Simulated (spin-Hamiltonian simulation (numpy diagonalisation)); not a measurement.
# Simulated EPR of Eu²⁺

This powder spectrum is simulated, not measured: a spin Hamiltonian for Eu²⁺ with chosen parameters was diagonalised for many field directions at 9.3 GHz.

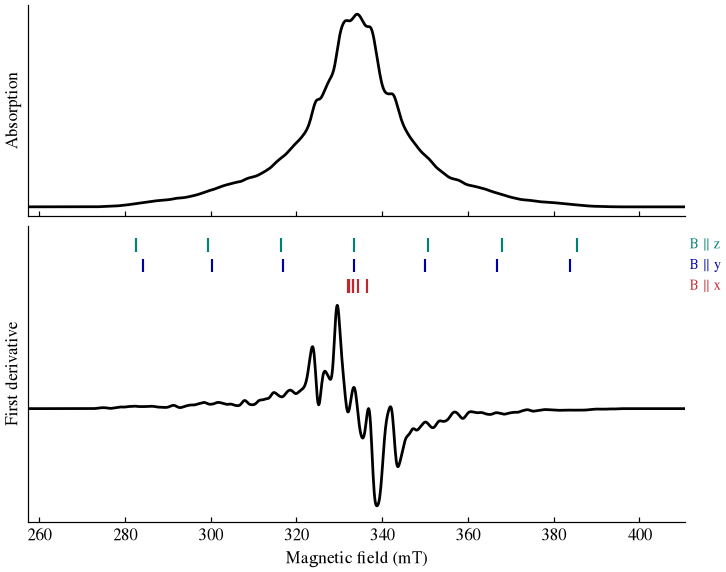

| parameter | value |
| --- | --- |
| electron spin S | 7/2 |
| g along x, y, z | 1.9911, 1.9911, 1.9911 |
| D, E (MHz) | 239, 74.8 |
| A(¹⁵¹Eu) along x, y, z (MHz) | −98.7, −98.7, −98.7 |
| isotopes | natural |
| microwave frequency (GHz) | 9.3 |
| line width, peak to peak (mT) | 1.3 |

The marks above the curve show where single crystallites absorb with the field along the named axis, hyperfine splitting left out. Both isotopes of europium have nuclear spin 5/2 and split each transition into six lines, ¹⁵¹Eu by 3.5 mT a step and ¹⁵³Eu by less than half of that.
